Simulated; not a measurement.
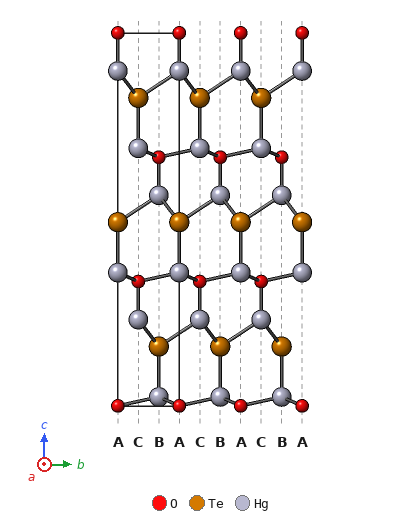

Projection along an edge of the hexagonal mesh, stacking direction c upwards. The dashed lines mark the three columns A (0, 0), B (1/3, 2/3) and C (2/3, 1/3). The sequence starts with the first layer at or above the cell's origin.

Hg₂TeO (space group R3m, No. 160): the input geometry of an electronic-structure calculation (not necessarily at equilibrium); the starting structure was generated, so it need not be a known form of this composition.

Q: Give the sequence of layers in one repeat, with element and column.

A: O(A) – Hg(B) – Te(B) – Hg(C) – O(C) – Hg(A) – Te(A) – Hg(B) – O(B) – Hg(C) – Te(C) – Hg(A) (twelve layers in 21.35 Å).

Timing: the HSE06 single point behind this (4 atoms in its input) needed 66 s on 4 threads of Arm Neoverse N1. The host was shared with other jobs. The program was a development build.
